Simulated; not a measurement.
# How the atoms sit in SiC

SiC, orthorhombic, space group Pmma (No. 51), a = 2.552 Å, b = 3.347 Å and c = 4.890 Å. Cell and atoms were relaxed with LDA.

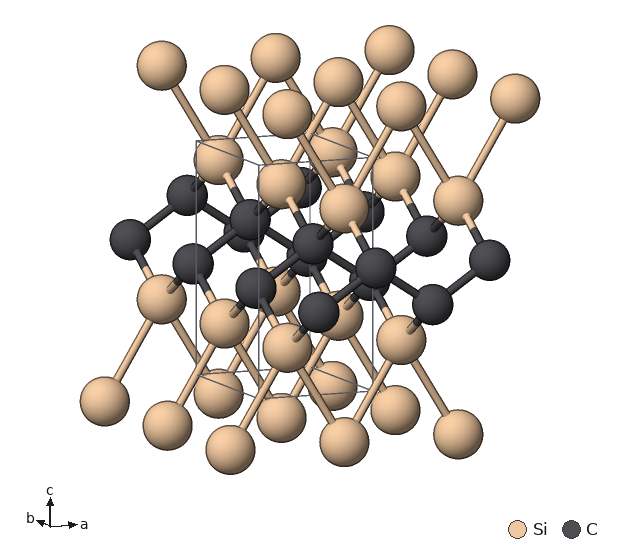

The frame is the conventional cell. Atoms beyond the cell are drawn where they complete the neighbours of those inside.

Around each Si lie two C and two Si, two at 1.95 Å and two at 2.42 Å. Each C is bound to two C and two Si. The bonds link all atoms into one three-dimensional net.

With 2 formula units in a cell of 41.8 Å³ the density is 3.19 g/cm³. This arrangement was built for the calculation; it isn't taken from a measured crystal.

Measured cost: 21 s on 8 threads of Arm Neoverse N1, shared host (cell relaxation, LDA, SiC, 4 atoms, k-mesh 8×8×7, cutoff 420 eV).
